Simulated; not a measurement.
## Electronic structure of C₄H₈I₂NiO···C₄H₈O (NiI2(THF)2) (charge −1, doublet) in real space

Input

```
crystal:
  periodic: [false, false, false]
  atoms:
    - {symbol: Ni, position_ang: [1.666474, -0.023637, 1.172784]}
    - {symbol: I, position_ang: [0.934490, 0.129424, 3.581153]}
    - {symbol: I, position_ang: [3.448914, -0.416567, -0.560608]}
    - {symbol: O, position_ang: [0.243469, 1.121855, 0.179701]}
    - {symbol: C, position_ang: [0.863042, 2.410031, 0.000231]}
    - {symbol: C, position_ang: [-0.283538, 3.409851, 0.052076]}
    - {symbol: C, position_ang: [-1.223117, 2.737182, 1.055546]}
    - {symbol: C, position_ang: [-1.110053, 1.272966, 0.657950]}
    - {symbol: H, position_ang: [1.427711, 2.387895, -0.944124]}
    - {symbol: H, position_ang: [1.578223, 2.564135, 0.831054]}
    - {symbol: H, position_ang: [0.049566, 4.413586, 0.361411]}
    - {symbol: H, position_ang: [-0.771088, 3.498280, -0.935478]}
    - {symbol: H, position_ang: [-0.836233, 2.865930, 2.081082]}
    - {symbol: H, position_ang: [-2.258372, 3.112316, 1.017536]}
    - {symbol: H, position_ang: [-1.246903, 0.581435, 1.503167]}
    - {symbol: H, position_ang: [-1.796697, 0.990636, -0.159530]}
    - {symbol: O, position_ang: [-1.332091, -1.632727, -0.751608]}
    - {symbol: C, position_ang: [-0.669943, -2.161659, 0.391250]}
    - {symbol: C, position_ang: [0.369528, -3.176764, -0.128808]}
    - {symbol: C, position_ang: [0.437133, -2.875117, -1.640818]}
    - {symbol: C, position_ang: [-0.314773, -1.546849, -1.742198]}
    - {symbol: H, position_ang: [-1.430536, -2.583127, 1.068339]}
    - {symbol: H, position_ang: [-0.125935, -1.349723, 0.933687]}
    - {symbol: H, position_ang: [1.339613, -2.986677, 0.360101]}
    - {symbol: H, position_ang: [0.075441, -4.220893, 0.067721]}
    - {symbol: H, position_ang: [1.473271, -2.786195, -2.004221]}
    - {symbol: H, position_ang: [-0.082922, -3.656045, -2.222992]}
    - {symbol: H, position_ang: [0.372730, -0.711216, -1.507027]}
    - {symbol: H, position_ang: [-0.797397, -1.368326, -2.717357]}
basis:
  gaussian: {orbitals: def2-TZVP, fitting: {mean_field: def2-universal-jkfit}, initial_orbitals: start.molden}
total_charge: -1
magnetization: {spin_polarized: true, initial_magnetization: 1}
hamiltonian: {xc: pbe0, dispersion: d4}
scf: {omitted_lower_state_checks: [starts]}
output: {orbitals: {seedname: orbitals}}
```

Command:

```sh
dft run in.yaml --threads 2 --pin off --events-out ev --progress --plain --max-ram 32768MiB --backend cuda --devices 0, --max-vram 18GiB
```

Geometry: r2SCAN-D4/def2-SVP; core potentials replace the inner electrons of I.

The calculation used an electronic-structure code, UKS PBE0-D4/def2-TZVP.

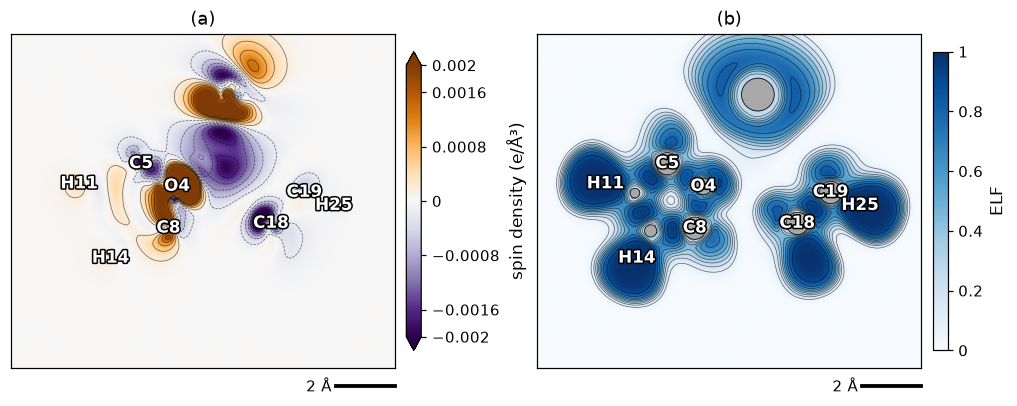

Figure 1. (a) spin density; (b) electron localisation function on the plane of atoms C5, O4 and C8. Grey discs cover the atomic cores in the ELF map.

### What does the map show?

Atoms in the plane: O, C and H.
C–O (1.44 Å): the ELF peaks at about 0.85 between the atoms; a shared but strongly polarised pair.
C–C (1.54 Å): the ELF peaks at about 0.95 between the atoms: localised, covalent bonding.
C–H (1.10 Å): the ELF climbs to about 1 towards the hydrogen, as it does in any bond to H (a covalent bond by its length).
The unpaired spin (1 electron) lies mostly on Ni1 (about 1.0), in electrons by Hirshfeld's partition.

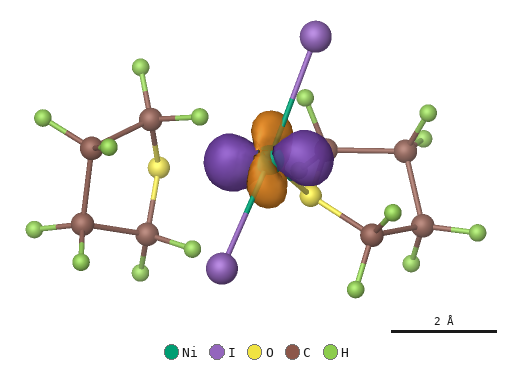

Figure 2. The HOMO−1 (β) at ±0.2 Å⁻³ᐟ² (orange and purple are the two phases), seen at an oblique angle.

### What is the character of this orbital?

It lies mainly on Ni1 (about 80 %), I2 (about 10 %) and I3 (about 5 %). Its energy is −1.49 eV.

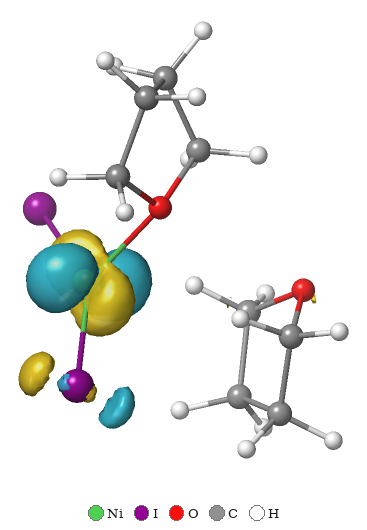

Figure 3. The HOMO (β) at ±0.15 Å⁻³ᐟ² (yellow and cyan are the two phases), seen at an oblique angle.

### Describe this orbital and give its energy.

Its weight (Hirshfeld) is mainly on Ni1 (about 75 %), I3 (about 15 %) and I2 (about 10 %). Its energy is −1.48 eV.

Cost: the PBE0-D4/def2-TZVP single point behind this (29 atoms in its input) took 24 s (wall time) on one NVIDIA H100 GPU, with 2 threads of AMD EPYC 7R13. The host and GPU were shared, so the time is rough. The program was a development build.
